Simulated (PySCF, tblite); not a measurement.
# ZnHO₂−, a cluster model of a defect (zinc hydroxide): infrared bands, NMR shifts, core binding energies and electronic excitations, part 2 of 2

tblite 0.8.0 and PySCF 2.14.0. Atoms count from 0, parts from 1.

### 7 Excited states and response: B3LYP/def2-SVPD

The job: settings as JSON, then the geometry in Å.

```
{"job": {"kind": "uv", "xc": "B3LYP", "basis": "def2-SVPD", "nstates": 6, "ntriplets": 2, "ip": true}, "charge": -1, "multiplicity": 1}
O     -1.149426    -0.038514    -0.604978
Zn     0.515559     0.306027     0.120580
O      2.040250     0.644087     0.771832
H     -1.406381    -0.911609    -0.287442
```

Method: TDDFT B3LYP/def2-SVPD, vertical, gas phase, core orbitals frozen in the response.

The log of the run:

```text
coarse grid: 20272 points
cycle   1  E = -1929.6958743780  dE =  2.547e-02  |g| = 1.500e+00  |ddm| = 2.309e+00
cycle   2  E = -1922.9624099709  dE =  6.733e+00  |g| = 3.614e+00  |ddm| = 1.466e+01
cycle   3  E = -1929.7028358731  dE = -6.740e+00  |g| = 1.407e+00  |ddm| = 1.438e+01
cycle   4  E = -1930.0982714613  dE = -3.954e-01  |g| = 5.074e-01  |ddm| = 8.446e-01
cycle   5  E = -1930.1600061524  dE = -6.173e-02  |g| = 3.292e-01  |ddm| = 5.576e-01
cycle   6  E = -1930.1745741394  dE = -1.457e-02  |g| = 1.124e-01  |ddm| = 1.969e-01
cycle   7  E = -1930.1768761359  dE = -2.302e-03  |g| = 3.008e-02  |ddm| = 8.294e-02
cycle   8  E = -1930.1770190289  dE = -1.429e-04  |g| = 1.481e-02  |ddm| = 2.237e-02
cycle   9  E = -1930.1770655241  dE = -4.650e-05  |g| = 4.352e-03  |ddm| = 1.074e-02
cycle  10  E = -1930.1770698637  dE = -4.340e-06  |g| = 3.851e-04  |ddm| = 4.241e-03
final grid: 40832 points
cycle  11  E = -1930.1769853788  dE =  8.688e-08  |g| = 8.238e-04  |ddm| = 1.011e-03
cycle  12  E = -1930.1769841438  dE =  1.235e-06  |g| = 2.538e-03  |ddm| = 2.456e-03
cycle  13  E = -1930.1769854959  dE = -1.352e-06  |g| = 3.509e-04  |ddm| = 2.026e-03
cycle  14  E = -1930.1769855178  dE = -2.186e-08  |g| = 5.349e-05  |ddm| = 2.745e-04
cycle  15  E = -1930.1769855183  dE = -5.780e-10  |g| = 7.486e-06  |ddm| = 4.562e-05
converged SCF energy = -1930.1769855183

Static polarisability (au): isotropic 50.220, principal 43.257 44.194 63.209

Singlet excitations
state   eV       nm        f      main configurations
  1   2.7627    448.8   0.01621   H->L 0.98
  2   2.8263    438.7   0.02413   H-1->L 0.98
  3   3.9739    312.0   0.00564   H->L+1 0.96
  4   4.0814    303.8   0.02256   H-1->L+1 0.61, H-2->L 0.35
  5   4.1507    298.7   0.02303   H->L+2 0.56, H-2->L 0.34, H-1->L+1 0.09
  6   4.2125    294.3   0.00025   H-1->L+2 0.97

Triplet excitations (Tamm-Dancoff, eV): 2.5136 2.5535
Vertical ionisation energy (delta-SCF) = 2.5796 eV
```

Wall time 10 s (1 thread of Arm Neoverse V2, shared host); peak memory 0.38 GiB.

Frontier orbitals and where they lie:

```
orbital     eV                       atoms
 HOMO−3  -3.27    O0 85 %, H3 8 %, Zn1 6 %
 HOMO−2  -1.69   O2 79 %, Zn1 14 %, O0 7 %
 HOMO−1  -0.46           O2 88 %, Zn1 11 %
   HOMO  -0.42           O2 87 %, Zn1 10 %
   LUMO   3.32  Zn1 63 %, O0 17 %, H3 10 %
 LUMO+1   4.63  Zn1 71 %, O0 15 %, O2 10 %
 LUMO+2   4.83  Zn1 75 %, O0 13 %, O2 11 %
```

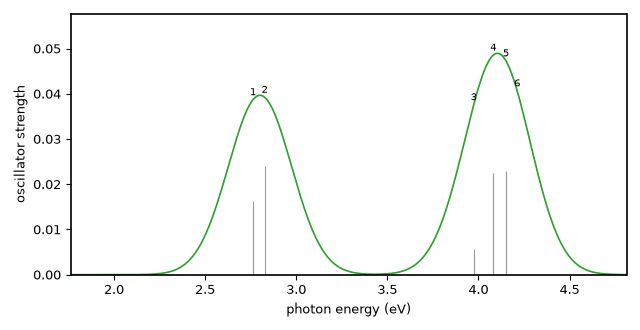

Absorption spectrum from the 6 singlet states computed; above the last one it falls off for lack of states. Lines are broadened to a width of 0.40 eV (Gaussian).

Further results of this job:

```csv
property,computed
polarisability (Å³),7.44
HOMO–LUMO gap (eV),3.74
−ε(HOMO) (eV),0.42
```

### 8 Infrared spectrum: PBE0-D3(BJ)/def2-SVP

The job: settings as JSON, then the geometry in Å.

```
{"job": {"kind": "irdft", "xc": "PBE0", "basis": "def2-SVP", "disp": "d3bj", "grid": 2}, "charge": -1, "multiplicity": 1}
O     -1.149426    -0.038514    -0.604978
Zn     0.515559     0.306027     0.120580
O      2.040250     0.644087     0.771832
H     -1.406381    -0.911609    -0.287442
```

Level: PBE0-D3(BJ)/def2-SVP harmonic vibrations by differences of gradients, gas phase.

The log of the run:

```text
coarse grid: 20272 points
cycle   1  E = -1929.1924366681  dE =  2.849e-02  |g| = 1.445e+00  |ddm| = 2.235e+00
cycle   2  E = -1924.0024515106  dE =  5.190e+00  |g| = 3.769e+00  |ddm| = 5.058e+00
cycle   3  E = -1929.3535867754  dE = -5.351e+00  |g| = 1.082e+00  |ddm| = 4.761e+00
cycle   4  E = -1929.6124469947  dE = -2.589e-01  |g| = 3.112e-01  |ddm| = 1.066e+00
cycle   5  E = -1929.6308742899  dE = -1.843e-02  |g| = 3.757e-02  |ddm| = 2.946e-01
cycle   6  E = -1929.6310840041  dE = -2.097e-04  |g| = 2.365e-02  |ddm| = 4.064e-02
cycle   7  E = -1929.6311875460  dE = -1.035e-04  |g| = 1.096e-02  |ddm| = 1.523e-02
cycle   8  E = -1929.6312051819  dE = -1.764e-05  |g| = 4.536e-03  |ddm| = 5.715e-03
cycle   9  E = -1929.6312095612  dE = -4.379e-06  |g| = 4.855e-04  |ddm| = 3.521e-03
final grid: 40832 points
cycle  10  E = -1929.6311405688  dE =  2.837e-07  |g| = 1.264e-03  |ddm| = 1.506e-03
cycle  11  E = -1929.6311383124  dE =  2.256e-06  |g| = 3.477e-03  |ddm| = 4.003e-03
cycle  12  E = -1929.6311409119  dE = -2.599e-06  |g| = 4.058e-05  |ddm| = 2.947e-03
cycle  13  E = -1929.6311409122  dE = -3.001e-10  |g| = 7.125e-06  |ddm| = 3.264e-05
converged SCF energy = -1929.6311409122

mode    cm-1     km/mol
  1     158.8     33.42
  2     169.9     42.35
  3     556.6     33.10
  4     735.3     87.48
  5     832.5     82.52
  6    3852.3      1.10
```

It took 39 s on 1 thread of Arm Neoverse V2, shared host; peak memory 0.38 GiB.

The strongest bands and the atoms that carry them:

```csv
cm⁻¹,km/mol,atoms
159,33.4,"O2 38 %, Zn1 33 %, O0 24 %"
170,42.4,"O2 37 %, Zn1 34 %, O0 29 %"
557,33.1,"O0 78 %, O2 13 %"
735,87.5,H3 90 %
832,82.5,"O2 70 %, Zn1 26 %"
3852,1.1,H3 94 %
```

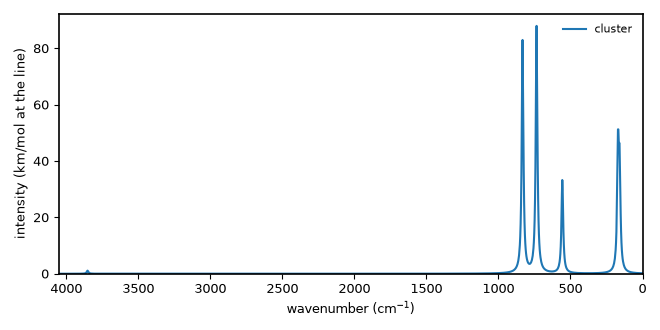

Infrared spectrum, unscaled, lines 14 cm⁻¹ wide.

### 9 NMR shieldings: BLYP/6-31G*

The job: settings as JSON, then the geometry in Å.

```
{"job": {"kind": "nmr", "xc": "BLYP", "basis": "6-31G*", "pop": true}, "charge": -1, "multiplicity": 1}
O     -1.149426    -0.038514    -0.604978
Zn     0.515559     0.306027     0.120580
O      2.040250     0.644087     0.771832
H     -1.406381    -0.911609    -0.287442
```

With the program's defaults for keys left out, this is: GIAO BLYP/6-31G* NMR shielding, non-relativistic, gas phase.

The log of the run:

```text
coarse grid: 20272 points
cycle   1  E = -1929.5794451229  dE =  2.530e-01  |g| = 1.680e+00  |ddm| = 1.878e+00
cycle   2  E = -1922.1161247613  dE =  7.463e+00  |g| = 3.791e+00  |ddm| = 6.276e+00
cycle   3  E = -1928.7729194069  dE = -6.657e+00  |g| = 2.406e+00  |ddm| = 6.130e+00
cycle   4  E = -1929.9630420166  dE = -1.190e+00  |g| = 8.625e-01  |ddm| = 1.376e+00
cycle   5  E = -1930.0955995143  dE = -1.326e-01  |g| = 7.166e-01  |ddm| = 1.237e+00
cycle   6  E = -1930.1663753392  dE = -7.078e-02  |g| = 2.977e-01  |ddm| = 4.510e-01
cycle   7  E = -1930.1728375311  dE = -6.462e-03  |g| = 1.799e-01  |ddm| = 1.660e-01
cycle   8  E = -1930.1774821113  dE = -4.645e-03  |g| = 1.188e-01  |ddm| = 8.436e-02
cycle   9  E = -1930.1806436272  dE = -3.162e-03  |g| = 1.892e-02  |ddm| = 7.576e-02
cycle  10  E = -1930.1806577796  dE = -1.415e-05  |g| = 1.536e-02  |ddm| = 1.488e-02
cycle  11  E = -1930.1807180568  dE = -6.028e-05  |g| = 1.632e-03  |ddm| = 1.235e-02
cycle  12  E = -1930.1807187572  dE = -7.003e-07  |g| = 1.717e-04  |ddm| = 1.413e-03
final grid: 40832 points
cycle  13  E = -1930.1806839378  dE =  1.056e-07  |g| = 7.305e-04  |ddm| = 7.151e-04
cycle  14  E = -1930.1806800494  dE =  3.888e-06  |g| = 4.169e-03  |ddm| = 3.564e-03
cycle  15  E = -1930.1806840519  dE = -4.003e-06  |g| = 2.046e-04  |ddm| = 3.070e-03
cycle  16  E = -1930.1806840604  dE = -8.523e-09  |g| = 2.117e-05  |ddm| = 1.516e-04
cycle  17  E = -1930.1806840605  dE = -7.776e-11  |g| = 7.451e-06  |ddm| = 1.958e-05
converged SCF energy = -1930.1806840605

GIAO shielding tensors (ppm)
atom      isotropic    diamagn.    paramagn.     s11        s22        s33       span
  0 O      307.635     386.051     -78.416    286.222    290.629    346.055     59.833
  1 Zn    1410.642    2516.560   -1105.918    854.567    860.306   2517.053   1662.487
  2 O      194.730     393.720    -198.990     63.056    115.270    405.865    342.809
  3 H       34.724      30.815       3.909     26.823     31.034     46.316     19.494
```

Wall time 5 s (1 thread of Arm Neoverse V2, shared host); peak memory 0.38 GiB.

In short: σ O2 194.7, O0 307.6, Zn1 1411, H3 34.72 ppm.

### 10 NMR shieldings: BHandHLYP/6-311G-star

The job: settings as JSON, then the geometry in Å.

```
{"job": {"kind": "nmr", "xc": "BHandHLYP", "basis": "6-311G-star", "pop": false, "scf": {"max_cycle": 75}}, "charge": -1, "multiplicity": 1}
O     -1.149426    -0.038514    -0.604978
Zn     0.515559     0.306027     0.120580
O      2.040250     0.644087     0.771832
H     -1.406381    -0.911609    -0.287442
```

Level: BHandHLYP/6-311G-star.

The log of the run:

```text
KeyError: 'Basis set 6-311G-star does not exist'
```

Hardware: 1 thread of Arm Neoverse V2, shared host.

**What went wrong.** The input was refused with the message shown. The remedy is to check the setting that the message names.

### 11 Side by side: NMR shifts

Isotropic shieldings (ppm), with basis size and wall time:

| run | H3 | O2 | O0 | Zn1 | functions | time |
| --- | --- | --- | --- | --- | --- | --- |
| PBE0/pcSseg-1 | 34.00 | 266.1 | 357.1 | 1507 | 84 | 4 s |
| BLYP/6-31G* | 34.72 | 194.7 | 307.6 | 1411 | 64 | 5 s |

### 12 What came out

The summary covers parts 1 to 2.

| quantity | value |
| --- | --- |
| strongest single infrared mode (GFN2-xTB) | 547 cm⁻¹ |
| rotational constants (main isotopes) | 629.01, 4.82, 4.79 GHz |
| $^{1}$H shifts against TMS (PBE0/pcSseg-1) | -2.73 ppm |
| $^{17}$O shifts against H2O (PBE0/pcSseg-1) | 68.5, -22.6 ppm |
| shieldings of Zn (PBE0/pcSseg-1) | Zn1 1507.3 ppm |
| O1s binding energies, SCAN/pcX-2 | O0 531.92, O2 527.92 eV |
| lowest singlet (B3LYP/def2-SVPD) | 2.76 eV (449 nm), f = 0.016 |
| brightest single state of those computed | state 2, 2.83 eV, f = 0.024 |
| lowest triplet | 2.51 eV |
| vertical ionisation energy (ΔSCF) | 2.58 eV |
| strongest single infrared mode (PBE0-D3(BJ)/def2-SVP) | 735 cm⁻¹ |
| range of the shielding of Zn1 | 1411 to 1507 ppm |
| runs | 9, of which 1 failed and 0 ended on unsound input |

No mode is imaginary at GFN2-xTB; the softest lies at 68 cm⁻¹. Over 6 steps the energy fell by 0.126 eV; of the close pairs, O0–Zn1 changed most, 1.911 to 1.849 Å (PBE0/def2-SVP). At PBE0/pcSseg-1: The largest span, 1527 ppm, is at Zn1, where the paramagnetic term is -1017 ppm. O0 (oxygen bonded to Zn, H) binds its O1s electron 4.00 eV more tightly than O2 (oxygen bonded to Zn). The first singlet state (HOMO→LUMO 0.98) lies at 2.76 eV and is weak; of the 6 states computed, the strongest absorption comes from state 2 at 2.83 eV. State 1 absorbs in the visible (449 nm). The lowest triplet lies 0.25 eV below the lowest singlet (triplets in Tamm-Dancoff, singlets in full TDDFT). In the gas-phase run even the lowest singlet lies above the computed detachment energy of this anion, so its states are not to be taken as bound. At B3LYP/def2-SVPD, all states lie near or above the ionisation energy, where they hang on the basis. ΔSCF puts the ionisation energy at 2.58 eV, 2.16 eV above −ε(HOMO). No mode is imaginary at PBE0-D3(BJ)/def2-SVP; the softest lies at 159 cm⁻¹. In ppm, Zn1 moves most: its shielding spreads over 97 ppm, from 1411 (BLYP/6-31G*) to 1507 (PBE0/pcSseg-1).
